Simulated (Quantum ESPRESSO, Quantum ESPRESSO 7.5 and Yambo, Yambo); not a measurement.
# Excitons of Te2Mo (2H monolayer) on ever denser meshes

How far does the k mesh set the exciton binding of Te2Mo (2H monolayer)?

Calculated with Quantum ESPRESSO 7.5 and Yambo 5.3.0; PBE and many-body steps on it, plane waves.

### Step 1. Set-up

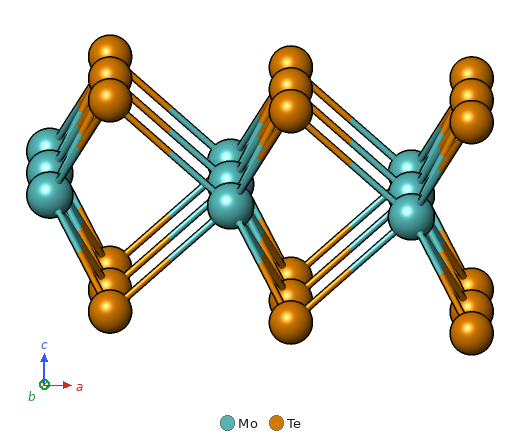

Start, viewed nearly edge on; molybdenum teal, tellurium orange. 3×3×1 cells are drawn.

The cell holds 3 atoms: 1 Mo and 2 Te. Cell: a = 3.560 Å, b = 3.560 Å, c = 17.000 Å, α = 90.0°, β = 90.0°, γ = 120.0°. Vacuum lies along c.

The structure was relaxed with PBE. The runs that relaxed it are not among those shown. Spin-orbit coupling is left out unless a step names it.

### Step 2. Empty states on the mesh, 6×6×1 mesh, 118 bands

This step: Quantum ESPRESSO 7.5; DFT, PBE, plane waves, norm-conserving pseudopotentials.

The sums over transitions need many empty states on a uniform mesh; this step solves for them.

Input file pw.in:

```
&control
  calculation = 'nscf'
  prefix = 'x'
  outdir = 'o'
  pseudo_dir = 'pseudo'
/
&system
  ibrav = 0
  nat = 3
  ntyp = 2
  ecutwfc = 88.0
  nbnd = 118
  force_symmorphic = .true.
/
&electrons
  conv_thr = 1e-9
  electron_maxstep = 80
  diago_full_acc = .true.
  diago_thr_init = 5e-6
/
ATOMIC_SPECIES
  Mo 95.95 Mo.upf
  Te 127.6 Te.upf
CELL_PARAMETERS angstrom
  3.5599694128 0.0000000003 0.0000000000
  -1.7799847067 3.0830239480 0.0000000000
  0.0000000000 0.0000000000 17.0000000000
ATOMIC_POSITIONS crystal
  Mo 0.3333333333 0.6666666667 0.5000000000
  Te 0.6666666667 0.3333333333 0.6065206655
  Te 0.6666666667 0.3333333333 0.3934793345
K_POINTS automatic
  6 6 1 0 0 0
```

Launch:

```bash
$ OMP_NUM_THREADS=1 mpirun -n 8 pw.x -nk 4 -in pw.in > pw.out
```

Output:

```text
Program PWSCF v.7.5 starts

     This program is part of the open-source Quantum ESPRESSO suite
     for quantum simulation of materials; please cite
         "P. Giannozzi et al., J. Phys.:Condens. Matter 21 395502 (2009);
         "P. Giannozzi et al., J. Phys.:Condens. Matter 29 465901 (2017);
         "P. Giannozzi et al., J. Chem. Phys. 152 154105 (2020);
     in publications or presentations arising from this work. More details at

     Atomic positions and unit cell read from directory:
     o/x.save/

     Message from routine setup:
[...]
22.8169  22.8641  23.1568  23.3337  23.8120  24.4436  24.6500  24.9329
     [... 3 further rows ...]
    32.2340  32.4693  32.5993  32.6316  33.1524  33.1892  33.5554  33.9014
    34.0526  34.2135  34.5843  34.7701  35.1598  35.3265

          k = 0.0000-0.5774 0.0000 ( 17560 PWs)   bands (ev):

     [... further k-points ...]

     highest occupied, lowest unoccupied level (ev):     2.6119    3.6828

     XML data file, pseudopotentials, collected wavefunctions

=------------------------------------------------------------------------------=
   JOB DONE.
=------------------------------------------------------------------------------=
```

It took 26 s on 8 MPI ranks of Arm Neoverse V2, shared host; peak memory 1.2 GiB.

This step gave:

| Quantity | Value |
| --- | --- |
| gap | 1.071 eV |
| k of the valence top | 0.3333, 0.3333, 0 |
| k of the conduction bottom | 0.3333, 0.3333, 0 |
| least direct gap | 1.071 eV |
| k points computed | 7 |
| lowest point of the top converged band, above the valence top | 32.00 eV |

On this mesh the gap is 1.071 eV.

The density comes from a self-consistent run that is not shown.

### Step 3. Conversion and set-up

This step: Yambo 5.3.0; conversion and set-up on PBE, plane waves, norm-conserving pseudopotentials.

The states are converted to the many-body program's format and the q mesh is built.

Launch:

```bash
$ (cd o/x.save; p2y > p2y.log; mv SAVE ../..); yambo > setup.log
```

Output:

```text
 Yambo, version 5.3.0

 [02] CORE Variables Setup
 =========================

  [02.01] Unit cells
  ==================

  Cell kind             :  HCP
  Atoms in the cell     :  Mo  Te
  number of Mo atoms    :  1
  number of Te atoms    :  2

  List of atomic masses
  Mass of Mo    :  95.95000
  Mass of Te    :  127.6000

  List of atomic coordinates    : [cc]
  Mo1       : -0.71431E-09   3.8840       16.063      order 1
  Te1       :   3.36368   1.94202  19.48469  order 2
  Te2       :   3.36368   1.94202  12.64066  order 3

[...]
BZ  Q-points                                      :   36

 K/Q-points units:
 rlu = crystal or reduced units; cc = cartesian coordinates; iku = interal k-units

 Q [1]          [rlu]:  0.000000  0.000000  0.000000
 Q [2]          [rlu]:  0.17141E-16  0.16667       0.0000
 Q [3]          [rlu]:  0.34281E-16  0.33333       0.0000
 Q [4]          [rlu]: -0.51422E-16 -0.50000       0.0000
 Q [5]          [rlu]:  0.166667  0.166667  0.000000
 Q [6]          [rlu]:  0.166667  0.333333  0.000000
 Q [7]          [rlu]:  0.333333  0.333333  0.000000

  [03.01] X indexes
  =================

   [03.01.01] Sigma indexes
   ========================

 [06] Game Over & Game summary
```

### Step 4. Screening and self-energy, 6×6×1 mesh, 118 bands, screening to 108.8 eV

G0W0 replaces the xc potential by the self-energy, built once from these orbitals. Only a window of levels is corrected, while the sums run over the empty bands that the input names.

This step: G0W0 on PBE, plane waves, norm-conserving pseudopotentials.

Input file gw1.in:

```
HF_and_locXC
gw0
dyson
ppa
em1d
rim_cut
rim_w
RandQpts= 3000000
RandGvec= 100 RL
CUTGeo= "slab z"
RandGvecW= 9 RL
EXXRLvcs= 88 Ry
VXCRLvcs= 352 Ry
Chimod= "HARTREE"
% BndsRnXp
 1 | 118 |
%
NGsBlkXp= 8 Ry
% LongDrXp
 1 | 1 | 0 |
%
% GbndRnge
 1 | 118 |
%
DysSolver= "n"
ExtendOut
PPAPntXp= 27.21138 eV
% QPkrange
 7 | 7 | 30 | 33 |
 1 | 1 | 30 | 33 |
%
```

Launch:

```bash
$ OMP_NUM_THREADS=2 mpirun -n 4 yambo -F gw1.in -J gw1 -C gw1 > gw1.log
```

Output:

```text
 Yambo, version 5.3.0

 [02] CORE Variables Setup
 =========================

  [... cell, symmetries and grids as in the set-up ...]

  [02.05] Energies & Occupations
  ==============================

  [X] === General ===
  [X] Electronic Temperature                        :  0.000000  0.000000 [eV K]
  [X] Bosonic    Temperature                        :  0.000000  0.000000 [eV K]
  [X] Finite Temperature mode                       : no
  [X] El. density                                   :  0.33229E+24 [cm-3]
[...]
QP @ state[ 1 ] b range                          :   30   33
  QP @ state[ 2 ] K range                          :   7   7
  QP @ state[ 2 ] b range                          :   30   33
  GF energies kind                                 : Perdew, Burke & Ernzerhof(X)+Perdew, Burke & Ernzerhof(C)
  GF WF`s kind                                     : Perdew, Burke & Ernzerhof(X)+Perdew, Burke & Ernzerhof(C)
  Xs energies kind                                 : Perdew, Burke & Ernzerhof(X)+Perdew, Burke & Ernzerhof(C)
  Xs WF`s kind                                     : Perdew, Burke & Ernzerhof(X)+Perdew, Burke & Ernzerhof(C)

 [14] Game Over & Game summary
```

Numbers from this step:

| Quantity | Value |
| --- | --- |
| G0W0 gap on the points computed | 1.747 eV |
| starting gap on the mesh | 1.071 eV |
| k of the valence top | 0.3333, 0.3333, 0 |
| k of the conduction bottom | 0.3333, 0.3333, 0 |
| least direct G0W0 gap on the computed points | 1.747 eV |

The gap on the mesh goes from 1.07 eV to 1.75 eV, a correction of +0.68 eV.

The gap opens by 0.676 eV; the next steps shift the empty bands rigidly by 0.676 eV. The exciton steps add spin-orbit coupling, which this shift does not hold.

### Step 5. Empty states on the mesh, 6×6×1 mesh, 106 bands

This step: Quantum ESPRESSO 7.5; DFT, PBE with spin-orbit coupling, plane waves, norm-conserving pseudopotentials.

pw.in: that of step 2 with these lines changed.

```diff
@@ -11,4 +11,6 @@
   ecutwfc = 88.0
-  nbnd = 118
+  nbnd = 106
   force_symmorphic = .true.
+  noncolin = .true.
+  lspinorb = .true.
 /
```

Launch:

```bash
$ OMP_NUM_THREADS=1 mpirun -n 8 pw.x -nk 4 -in pw.in > pw.out
```

Output:

```text
[banner, memory and clock lines left out]
Program PWSCF v.7.5 starts

     Atomic positions and unit cell read from directory:
     o/x.save/

     Message from routine setup:
     using ibrav=0 with symmetry is DISCOURAGED, use correct ibrav instead

     bravais-lattice index     =            0
     lattice parameter (alat)  =       6.7274  a.u.
     unit-cell volume          =    1259.1245 (a.u.)^3
     number of atoms/cell      =            3
     number of atomic types    =            2
     number of electrons       =        62.00
[...]
17.3395  17.3396

          k =-0.0000 0.3849 0.0000 ( 17540 PWs)   bands (ev):

  -156.3857-156.3857-156.3857-156.3857-113.2022-113.2022-113.2022-113.2022
  -103.5178-103.5178-103.5178-103.5178-103.4708-103.4708-103.4708-103.4708
[...]
12.7900  12.7900  13.5616  13.5616  14.3488  14.3488  14.5337  14.5337
    14.9170  14.9170  15.6941  15.6941  16.1595  16.1595  16.1984  16.1984
    16.3315  16.3315

          k = 0.0000-0.5774 0.0000 ( 17560 PWs)   bands (ev):

     [... further k-points ...]

     highest occupied, lowest unoccupied level (ev):     2.7451    3.6825

     XML data file, pseudopotentials, collected wavefunctions
```

Run time: 28 s. Hardware: 8 MPI ranks; peak memory 1.9 GiB; 3.7 min of CPU time.

Numbers from this step:

```
gap                                                           : 0.9374 eV
k of the valence top                                          : 0.3333, 0.3333, 0
k of the conduction bottom                                    : 0.3333, 0.3333, 0
least direct gap                                              : 0.9374 eV
k points computed                                             : 7
lowest point of the top converged band, above the valence top : 12.40 eV
```

On this mesh the gap is 0.937 eV.

The density comes from a self-consistent run that is not shown, made with spin-orbit coupling and fully relativistic files.

### Step 6. Conversion and set-up

This step: Yambo 5.3.0; conversion and set-up on PBE with spin-orbit coupling, plane waves, norm-conserving pseudopotentials.

Launch:

```bash
$ (cd o/x.save; p2y > p2y.log; mv SAVE ../..); yambo > setup.log
```

Output:

```text
 Yambo, version 5.3.0

 [02] CORE Variables Setup
 =========================

  [02.01] Unit cells
  ==================

  Cell kind             :  HCP
  Atoms in the cell     :  Mo  Te
  number of Mo atoms    :  1
  number of Te atoms    :  2

  List of atomic masses
  Mass of Mo    :  95.95000
  Mass of Te    :  127.6000

  List of atomic coordinates    : [cc]
  Mo1       : -0.71431E-09   3.8840       16.063      order 1
  Te1       :   3.36368   1.94202  19.48469  order 2
  Te2       :   3.36368   1.94202  12.64066  order 3

[...]
BZ  Q-points                                      :   36

 K/Q-points units:
 rlu = crystal or reduced units; cc = cartesian coordinates; iku = interal k-units

 Q [1]          [rlu]:  0.000000  0.000000  0.000000
 Q [2]          [rlu]:  0.17141E-16  0.16667       0.0000
 Q [3]          [rlu]:  0.34281E-16  0.33333       0.0000
 Q [4]          [rlu]: -0.51422E-16 -0.50000       0.0000
 Q [5]          [rlu]:  0.166667  0.166667  0.000000
 Q [6]          [rlu]:  0.166667  0.333333  0.000000
 Q [7]          [rlu]:  0.333333  0.333333  0.000000

  [03.01] X indexes
  =================

   [03.01.01] Sigma indexes
   ========================

 [06] Game Over & Game summary
```

(Continued in part 2 of 4.)

[Paths, hosts, dates, memory and timing lines, banners, echoed tables and standing remarks are left out of the program output.]

[Logs are printed without paths, hosts, clocks, repeated set-up lines and the standing remarks that a program may print on its own settings, such as how far it seeks lower states.]

[Runs of the session that timed out or met a known fault of the program may be left out.]

[Hosts, paths, dates, database ids (printed as entryN), source tags and the programs' standing remarks are cut or masked in the printed files.]
